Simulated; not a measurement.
# FH9OSi2: the cost of one run

Program: an electronic-structure code. Level of theory: UKS revPBE-D4/6-31G*. These are calculated values, not measurements.

### 1 The structure to begin with

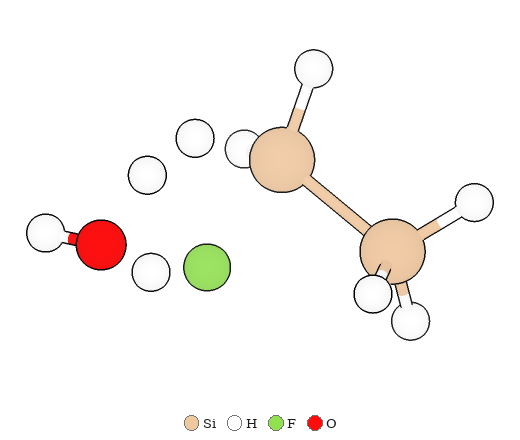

Start, viewed from a chosen angle; silicon light orange, hydrogen white, fluorine green, oxygen red.

As a file:

```xyz
13

Si   -0.4161   -0.7642    0.7253
H     1.1842    0.1438    1.0754
H    -0.1146   -2.1735    0.5273
H    -0.6595   -0.7560    2.2009
Si   -2.0779    0.5347   -0.2067
H     1.4747   -0.0024   -1.1173
F     0.4747   -0.6689   -1.0680
H     1.8935    0.4634    0.4756
O     2.4619    0.6526   -0.6564
H    -3.1620    0.7488    0.7582
H    -1.5979    1.8544   -0.6304
H    -2.6822   -0.1017   -1.3806
H     3.2212    0.0691   -0.7031
```

### 2 Pulling towards end A

Springs on the bonds that form and break draw the guess towards this end; the thresholds are loose.

input.yaml

```yaml
crystal:
  periodic: [false, false, false]
  atoms:
    - { symbol: Si, position_ang: [-0.4161, -0.7642, 0.7253] }
    - { symbol: H, position_ang: [1.1842, 0.1438, 1.0754] }
    - { symbol: H, position_ang: [-0.1146, -2.1735, 0.5273] }
    - { symbol: H, position_ang: [-0.6595, -0.756, 2.2009] }
    - { symbol: Si, position_ang: [-2.0779, 0.5347, -0.2067] }
    - { symbol: H, position_ang: [1.4747, -0.0024, -1.1173] }
    - { symbol: F, position_ang: [0.4747, -0.6689, -1.068] }
    - { symbol: H, position_ang: [1.8935, 0.4634, 0.4756] }
    - { symbol: O, position_ang: [2.4619, 0.6526, -0.6564] }
    - { symbol: H, position_ang: [-3.162, 0.7488, 0.7582] }
    - { symbol: H, position_ang: [-1.5979, 1.8544, -0.6304] }
    - { symbol: H, position_ang: [-2.6822, -0.1017, -1.3806] }
    - { symbol: H, position_ang: [3.2212, 0.0691, -0.7031] }
magnetization:
  spin_polarized: true
basis:
  gaussian: { orbitals: "6-31G*" }
hamiltonian:
  xc: revpbe
  dispersion: d4
relax:
  f_tol: 0.15
  max_steps: 25
  restrain:
    - { distance: [0, 6], at: 2.98, k: 30.0 }
    - { distance: [5, 8], at: 2.27, k: 30.0 }
    - { distance: [7, 1], at: 1.92, k: 30.0 }
    - { distance: [0, 1], at: 1.42, k: 30.0 }
    - { distance: [5, 6], at: 0.88, k: 30.0 }
    - { distance: [7, 8], at: 0.97, k: 30.0 }
```

Launch:

```bash
> dft run input.yaml --threads 2 --pin off --max-ram 3072MiB --backend cpu --events-out ev --progress --plain --runs-dir out
```

**Question.** How long does this run take on 2 threads of Arm Neoverse V1, shared host, and how much memory does it need?

About 32 s, with a peak of 0.16 GiB.
